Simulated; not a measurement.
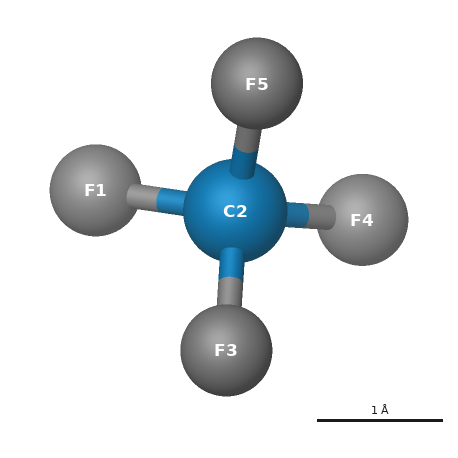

The atoms are numbered. Computed geometry: PBE0-D4/def2-TZVP optimisation.

Q: Describe the coordination of atom 2.

A: C2 has 4 neighbours (F1 at 1.32, F3 at 1.32, F4 at 1.32, F5 at 1.32 Å); the arrangement is tetrahedral.

Time and hardware: the PBE0-D4/def2-TZVP relaxation behind this needed 9.5 s of wall time on one NVIDIA H100 GPU, with 3 threads (processor not recorded). Shared GPU; development build.
